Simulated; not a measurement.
# Ca on Nb(100): the work function

The potential energy of an electron, averaged over planes parallel to the surface, for a clean slab of Nb(100) and one with Ca on its upper face (PBE). Zero is each slab's Fermi level.

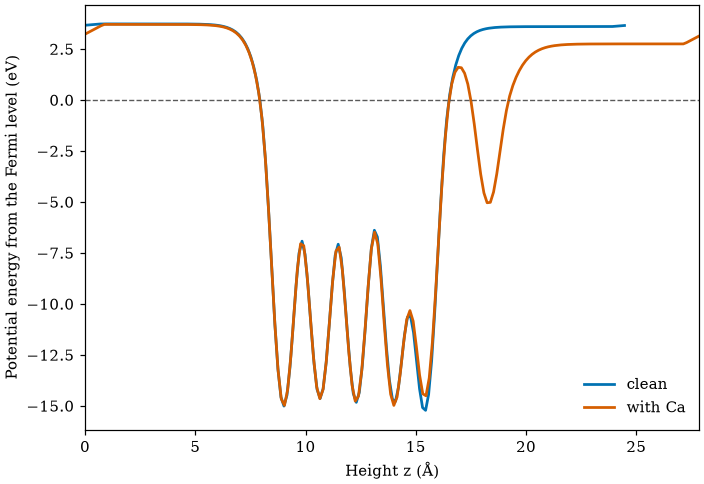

There is one Ca atom to 21.8 Å² of surface. Ca lowers the work function of the covered face from 3.60 to 2.75 eV; the bare lower face of the same slab stays at 3.70 eV. A drop means that the layer carries a dipole with its positive end outwards, of 0.10 e Å for each adsorbate. The slopes at the cell's edges are the counter-step of the dipole correction.

Unless a measurement is named, the values are calculated.

Run times and hardware (PBE, cutoff 420 eV), all on 4 threads of Arm Neoverse V1, shared host:

| run | formula | atoms | k-mesh | wall time |
| --- | --- | --- | --- | --- |
| relaxation of atoms | Nb | 5 | 9×9×1 | 19 s |
| relaxation of atoms and DOS | CaNb10 | 22 | 5×5×1 | 6.5 min |
